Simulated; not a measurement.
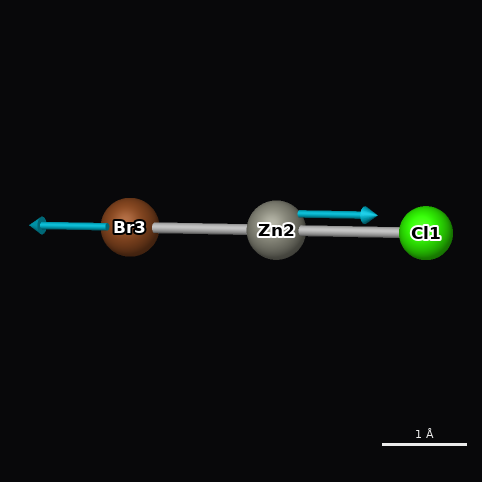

Arrows show the forces on the atoms, 0.3 Å of arrow for 1 eV/Å; forces under a tenth of the largest aren't drawn. Level of theory: PBE0-D4/def2-TZVP.

Question: Along which bond is the force strongest?

Answer: Zn2–Br3, now 2.043 Å: the forces push its atoms apart, so a first step downhill lengthens it.

List the force components in the frame of the picture (x right, y up, z towards the viewer), in eV/Å.

| atom | Fx | Fy | Fz |
| --- | --- | --- | --- |
| Cl1 | 0.00 | 0.00 | 0.00 |
| Zn2 | 3.12 | −0.06 | 1.89 |
| Br3 | −3.12 | 0.06 | −1.89 |

Timing: the run behind this (3 atoms in its input) took 13 s on 4 threads (processor not recorded). The program was a development build.
